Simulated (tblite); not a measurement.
**Run report: C4H7NOSi, nudged elastic band**

System: C4H7NOSi.
Method: GFN2-xTB climbing-image nudged elastic band, gas phase (tblite 0.8.0).

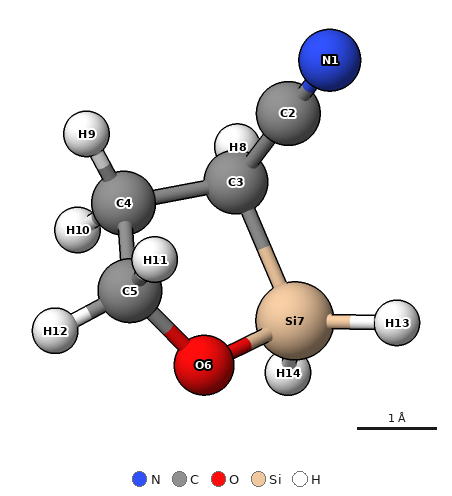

Fig. 1: The structure as given in the input (ball-and-stick view, seen at a tilt; atoms are numbered from 1 in the order of the input). Bond lengths as drawn: C–C 1.43 to 1.54 Å, C–H 1.09 to 1.10 Å, C–N 1.15 Å, C–O 1.41 Å, C–Si 1.93 Å, H–Si 1.45 to 1.46 Å and O–Si 1.63 Å.

### The input
```
{"job": {"xc": "GFN2-xTB", "basis": "xTB", "kind": "neb"}, "charge": 0, "multiplicity": 1}
N     -0.775786    -2.313360     1.651089
C     -0.817065    -1.536550     0.810527
C     -0.835307    -0.549223    -0.221754
C      0.524481    -0.481074    -0.932413
C      1.421234     0.414556    -0.079130
O      0.659990     1.500130     0.405825
Si    -0.939538     1.225090     0.538040
H     -1.639179    -0.793423    -0.917205
H      0.975069    -1.465401    -1.067058
H      0.386922    -0.019831    -1.912102
H      1.816756    -0.143910     0.776051
H      2.257452     0.822129    -0.652544
H     -1.365825     1.218507     1.927996
H     -1.669882     2.121886    -0.349485
```

The first line tells a small driver script what to run in tblite; the rest is the geometry in Å.

Run on 1 CPU thread, shared host.

Command:
```bash
OMP_NUM_THREADS=1 python <driver script> task.json out
```

### Output
```
image   E - E0 / eV
  0       0.0000
  1       0.0539
  2       0.1008
  3       0.0950
  4       0.0696
  5       0.0263
  6       0.0041
```

### Results in brief

- outcome: converged
- forward barrier: 0.101 eV
- wall time: 1.6 s
- peak memory: 0.19 GiB

Hardware used: one thread of Arm Neoverse V2. The machine was shared with other jobs.
